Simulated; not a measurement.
## Geometry relaxation of SiNH4O2

- system: SiNH4O2, multiplicity 2, SMILES N[Si](O)O
- method: PBE0/def2-SVP, UKS

The geometry comes from this level: PBE0-D4/def2-TZVP. Figures and captions count atoms from 1; the log counts them from 0 in places.

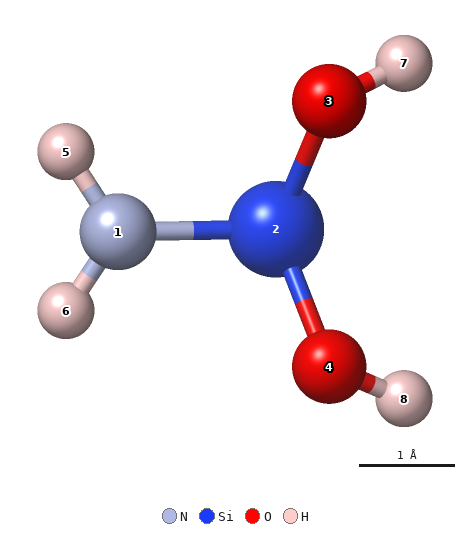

**Figure 1.** The starting structure (ball-and-stick view, seen on its broad side; atoms are numbered from 1 in the order of the input). Bond lengths as drawn: H–N 1.01 Å, H–O 0.96 Å, N–Si 1.70 Å and O–Si 1.65 Å.

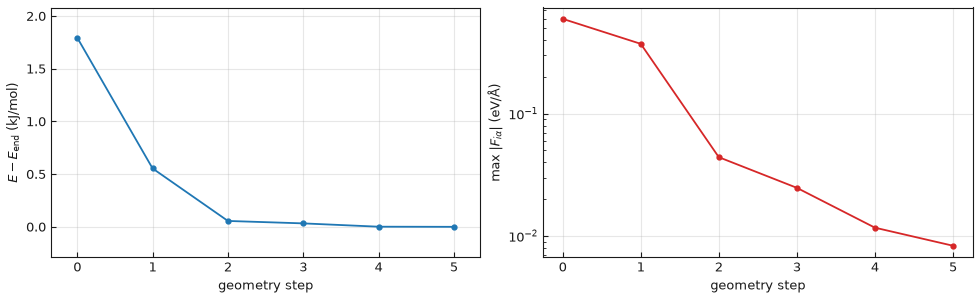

**Figure 2.** Progress of the relaxation, step by step (the first geometry is step 0 here and step 1 in the log).

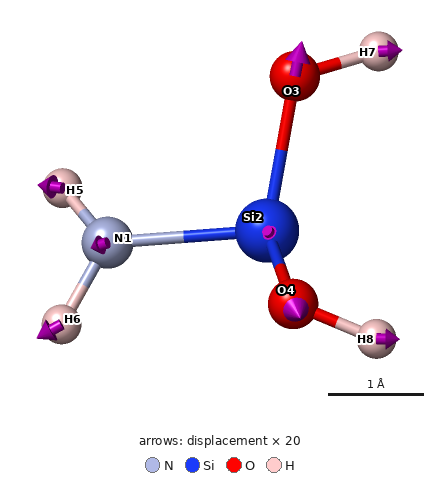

**Figure 3.** The starting structure with the displacements as pink arrows, magnified 20 times (ball-and-stick view, seen at a tilt). The two geometries are laid on each other by the best rigid fit. The energy falls by 1.79 kJ/mol in 5 geometry steps. Largest force component: 0.6 eV/Å at the start, 0.0083 eV/Å at the end. The largest moves after the best rigid fit, 0.019 Å, are those of O3 and O4. By element the largest moves are O 0.019 Å, H 0.015 Å, N 0.011 Å, Si 0.007 Å. Among the contacts that change: Si2–O3 1.651 → 1.672 Å, N1–Si2 1.700 → 1.712 Å, N1–H5 1.006 → 1.012 Å. (Atoms are counted from 1 in the order of the input.)

The input that produced these results follows, with the program's output.

Input
```yaml
crystal:
  periodic: [false, false, false]
  atoms:
    - {symbol: "N", position_ang: [-0.498000, 1.267000, 0.129300]}
    - {symbol: Si, position_ang: [0.096000, -0.243600, -0.376000]}
    - {symbol: O, position_ang: [1.641600, -0.288300, 0.202600]}
    - {symbol: O, position_ang: [-0.956500, -1.334700, 0.277900]}
    - {symbol: H, position_ang: [0.071200, 2.094000, 0.065100]}
    - {symbol: H, position_ang: [-1.483600, 1.467400, 0.110500]}
    - {symbol: H, position_ang: [2.250900, -0.848000, -0.280900]}
    - {symbol: H, position_ang: [-1.029400, -2.171000, -0.184200]}
basis:
  gaussian:
    orbitals: def2-SVP
magnetization:
  spin_polarized: true
  initial_magnetization: 1
hamiltonian:
  xc: {name: PBE0}
relax: {}
```

Launch command:
```bash
dft run input.yaml --threads 1 --pin off --max-ram 3480MiB --events-out events.jsonl --progress --plain --runs-dir runs
```

The program's output
```
The last accepted step is kept in runs//last_step.txt (removed where the run ends without a failure and the disk answers)
Functional definition: PBE0
  name "PBE0"
  parameter a = 0.25
  parameter kappa = 0.804
  parameter beta = 0.06672455060314922
  exchange = (1 - a)*pbe_x(kappa = kappa, mu = beta*pi^2/3) + a*exact_x
  correlation = pbe_c(beta = beta)
827 factors; integrals over basis functions are off by at most 4.8e-4 eV
mean field evaluation 1: about -13501.3105 eV, gradient 5.5e1 eV
mean field evaluation 2: about -13487.5838 eV, gradient 7.9e1 eV
mean field evaluation 4: about -13512.2640 eV, gradient 1.2e0 eV
mean field evaluation 8: about -13512.2827 eV, gradient 1.0e-2 eV
mean field -13512.28267894 eV, -496.5672294970 hartree, gradient 8.1e-5 eV, S^2 0.751831; 0 other end points of the search recorded, 0 dependent functions left out
the calculation of the forces begins
reference -13512.28270317 eV, -496.5672303872 hartree; 21, 20 occupied and 59, 60 virtual orbitals, 827 factors
relax step   1: F+E_penalty+E_count = -13512.28267894 eV  Δ(F+E_penalty+E_count) = +0.000e0 eV  max|allowed force component| = 5.964e-1 eV/Å  Δτ_max = 0.0000 Å  (26 SCF iters, accepted)
these checks for a lower state are left out or cut short: starts, cluster_reference, orbital_swaps, neighbouring_geometries, increment
827 factors; integrals over basis functions are off by at most 5.0e-4 eV
mean field evaluation 16: about -13512.2827 eV, gradient 6.9e-1 eV
mean field -13512.29553227 eV, -496.5677018481 hartree, gradient 3.1e-5 eV, S^2 0.751884; 0 other end points of the search recorded, 0 dependent functions left out
the calculation of the forces begins
reference -13512.29555651 eV, -496.5677027387 hartree; 21, 20 occupied and 59, 60 virtual orbitals, 827 factors
relax step   2: F+E_penalty+E_count = -13512.29553227 eV  Δ(F+E_penalty+E_count) = -1.285e-2 eV  max|allowed force component| = 3.725e-1 eV/Å  Δτ_max = 0.0098 Å  (29 SCF iters, accepted)
these checks for a lower state are left out or cut short: starts, cluster_reference, orbital_swaps, neighbouring_geometries, increment
827 factors; integrals over basis functions are off by at most 5.1e-4 eV
mean field -13512.30069475 eV, -496.5678915657 hartree, gradient 3.2e-5 eV, S^2 0.751955; 0 other end points of the search recorded, 0 dependent functions left out
the calculation of the forces begins
reference -13512.30071894 eV, -496.5678924546 hartree; 21, 20 occupied and 59, 60 virtual orbitals, 827 factors
relax step   3: F+E_penalty+E_count = -13512.30069475 eV  Δ(F+E_penalty+E_count) = -5.162e-3 eV  max|allowed force component| = 4.407e-2 eV/Å  Δτ_max = 0.0084 Å  (29 SCF iters, accepted)
these checks for a lower state are left out or cut short: starts, cluster_reference, orbital_swaps, neighbouring_geometries, increment
827 factors; integrals over basis functions are off by at most 5.1e-4 eV
mean field -13512.30093465 eV, -496.5679003817 hartree, gradient 1.6e-5 eV, S^2 0.751961; 0 other end points of the search recorded, 0 dependent functions left out
the calculation of the forces begins
reference -13512.30095882 eV, -496.5679012702 hartree; 21, 20 occupied and 59, 60 virtual orbitals, 827 factors
relax step   4: F+E_penalty+E_count = -13512.30093465 eV  Δ(F+E_penalty+E_count) = -2.399e-4 eV  max|allowed force component| = 2.474e-2 eV/Å  Δτ_max = 0.0027 Å  (25 SCF iters, accepted)
these checks for a lower state are left out or cut short: starts, cluster_reference, orbital_swaps, neighbouring_geometries, increment
827 factors; integrals over basis functions are off by at most 5.1e-4 eV
mean field evaluation 32: about -13512.2887 eV, gradient 4.5e-1 eV
mean field -13512.30126099 eV, -496.5679123745 hartree, gradient 1.8e-5 eV, S^2 0.751967; 0 other end points of the search recorded, 0 dependent functions left out
the calculation of the forces begins
reference -13512.30128513 eV, -496.5679132619 hartree; 21, 20 occupied and 59, 60 virtual orbitals, 827 factors
relax step   5: F+E_penalty+E_count = -13512.30126099 eV  Δ(F+E_penalty+E_count) = -3.263e-4 eV  max|allowed force component| = 1.168e-2 eV/Å  Δτ_max = 0.0093 Å  (26 SCF iters, accepted)
these checks for a lower state are left out or cut short: starts, cluster_reference, orbital_swaps, neighbouring_geometries, increment
827 factors; integrals over basis functions are off by at most 5.1e-4 eV
mean field -13512.30127414 eV, -496.5679128578 hartree, gradient 4.0e-5 eV, S^2 0.751966; 0 other end points of the search recorded, 0 dependent functions left out
the calculation of the forces begins
reference -13512.30129828 eV, -496.5679137452 hartree; 21, 20 occupied and 59, 60 virtual orbitals, 827 factors
relax step   6: F+E_penalty+E_count = -13512.30127414 eV  Δ(F+E_penalty+E_count) = -1.315e-5 eV  max|allowed force component| = 8.315e-3 eV/Å  Δτ_max = 0.0014 Å  (22 SCF iters, accepted)
827 factors; integrals over basis functions are off by at most 5.1e-4 eV
mean field -13512.30127414 eV, -496.5679128578 hartree, gradient 4.0e-5 eV, S^2 0.751966; 1 other end points of the search recorded, 0 dependent functions left out
the calculation of the forces begins
reference -13512.30129828 eV, -496.5679137452 hartree; 21, 20 occupied and 59, 60 virtual orbitals, 827 factors
Total energy: -13512.30129828 eV, -496.5679137452 hartree
Atom 0 at    -0.502055     1.276894     0.128159 Å, force    -0.001164     0.002649    -0.002543 eV/Å
Atom 1 at     0.095968    -0.243899    -0.382656 Å, force    -0.000705     0.002340     0.008315 eV/Å
Atom 2 at     1.659327    -0.289454     0.209588 Å, force     0.000402    -0.001244    -0.002761 eV/Å
Atom 3 at    -0.967383    -1.347900     0.286193 Å, force     0.000505    -0.001353    -0.002660 eV/Å
Atom 4 at     0.070746     2.109437     0.065864 Å, force    -0.001565    -0.001468    -0.000057 eV/Å
Atom 5 at    -1.494078     1.478708     0.111647 Å, force     0.002180     0.000028    -0.000185 eV/Å
Atom 6 at     2.255384    -0.859153    -0.285344 Å, force     0.001166    -0.000114    -0.000042 eV/Å
Atom 7 at    -1.025709    -2.181832    -0.189152 Å, force    -0.000819    -0.000837    -0.000067 eV/Å
Dipole moment:     0.019017    -0.076977    -0.415132 e Å
```

Trajectory as extended XYZ (Å, eV, eV/Å), 6 frames, from step=1 to step=6
```
8
Properties=species:S:1:pos:R:3:forces:R:3 step=1 energy=-13512.28268
N    -0.4980    1.2670    0.1293   -0.0125   0.0450   0.1131
Si    0.0960   -0.2436   -0.3760   -0.0552   0.0895  -0.5964
O     1.6416   -0.2883    0.2026    0.5132   0.0621   0.3099
O    -0.9565   -1.3347    0.2779   -0.3953  -0.3019   0.3359
H     0.0712    2.0940    0.0651    0.1666   0.2534  -0.0093
H    -1.4836    1.4674    0.1105   -0.2988   0.0677   0.0041
H     2.2509   -0.8480   -0.2809    0.0883  -0.0884  -0.0797
H    -1.0294   -2.1710   -0.1842   -0.0064  -0.1275  -0.0775
8
Properties=species:S:1:pos:R:3:forces:R:3 step=2 energy=-13512.29553
N    -0.5002    1.2723    0.1273   -0.0355   0.0936   0.0602
Si    0.0962   -0.2443   -0.3785   -0.0374   0.0633  -0.3725
O     1.6498   -0.2900    0.2035    0.3190   0.0259   0.1830
O    -0.9611   -1.3416    0.2793   -0.2373  -0.1978   0.1988
H     0.0721    2.1036    0.0665    0.0312   0.0523  -0.0008
H    -1.4908    1.4737    0.1122   -0.0593   0.0162   0.0018
H     2.2596   -0.8515   -0.2815    0.0047  -0.0288  -0.0350
H    -1.0334   -2.1794   -0.1845    0.0146  -0.0248  -0.0355
8
Properties=species:S:1:pos:R:3:forces:R:3 step=3 energy=-13512.30069
N    -0.5018    1.2761    0.1257   -0.0015   0.0045   0.0046
Si    0.0960   -0.2442   -0.3866    0.0021  -0.0088  -0.0422
O     1.6581   -0.2896    0.2049    0.0316   0.0198   0.0422
O    -0.9670   -1.3470    0.2812   -0.0340  -0.0070   0.0441
H     0.0712    2.1089    0.0687   -0.0004  -0.0049  -0.0020
H    -1.4938    1.4781    0.1144    0.0036  -0.0033  -0.0021
H     2.2664   -0.8538   -0.2806   -0.0242  -0.0097  -0.0216
H    -1.0368   -2.1857   -0.1834    0.0228   0.0094  -0.0231
8
Properties=species:S:1:pos:R:3:forces:R:3 step=4 energy=-13512.30093
N    -0.5019    1.2764    0.1262   -0.0003   0.0011   0.0004
Si    0.0959   -0.2440   -0.3865    0.0055  -0.0147  -0.0112
O     1.6587   -0.2895    0.2060    0.0090   0.0153   0.0240
O    -0.9674   -1.3474    0.2823   -0.0157   0.0050   0.0247
H     0.0711    2.1092    0.0682   -0.0017  -0.0053  -0.0016
H    -1.4940    1.4784    0.1140    0.0049  -0.0027  -0.0018
H     2.2643   -0.8551   -0.2815   -0.0197  -0.0070  -0.0167
H    -1.0345   -2.1852   -0.1845    0.0180   0.0084  -0.0179
8
Properties=species:S:1:pos:R:3:forces:R:3 step=5 energy=-13512.30126
N    -0.5023    1.2775    0.1280    0.0020  -0.0051  -0.0009
Si    0.0958   -0.2436   -0.3826    0.0044  -0.0101   0.0100
O     1.6599   -0.2898    0.2092   -0.0117   0.0016  -0.0034
O    -0.9676   -1.3485    0.2858    0.0072   0.0090  -0.0038
H     0.0706    2.1100    0.0660   -0.0016  -0.0021  -0.0001
H    -1.4943    1.4792    0.1118    0.0026  -0.0003  -0.0002
H     2.2568   -0.8592   -0.2851   -0.0058   0.0017  -0.0005
H    -1.0266   -2.1828   -0.1888    0.0029   0.0053  -0.0009
8
Properties=species:S:1:pos:R:3:forces:R:3 step=6 energy=-13512.30127
N    -0.5021    1.2769    0.1282   -0.0012   0.0026  -0.0025
Si    0.0960   -0.2439   -0.3827   -0.0007   0.0023   0.0083
O     1.6593   -0.2895    0.2096    0.0004  -0.0012  -0.0028
O    -0.9674   -1.3479    0.2862    0.0005  -0.0014  -0.0027
H     0.0707    2.1094    0.0659   -0.0016  -0.0015  -0.0001
H    -1.4941    1.4787    0.1116    0.0022   0.0000  -0.0002
H     2.2554   -0.8592   -0.2853    0.0012  -0.0001   0.0000
H    -1.0257   -2.1818   -0.1892   -0.0008  -0.0008  -0.0001
```

Summary

| quantity | value |
| --- | --- |
| outcome | converged |
| total energy | −496.567914 hartree |
| basis functions | 80 |
| largest force | 0.009 eV/Å |
| ⟨S²⟩ | 0.752 |
| SCF solution under orbital rotations | stable |
| dipole moment | 2.03 D |
| hardware | 1 thread of Arm Neoverse V1, 24 GiB of memory available, shared host |
| wall time | 28 s |
| peak memory | 0.2 GiB |
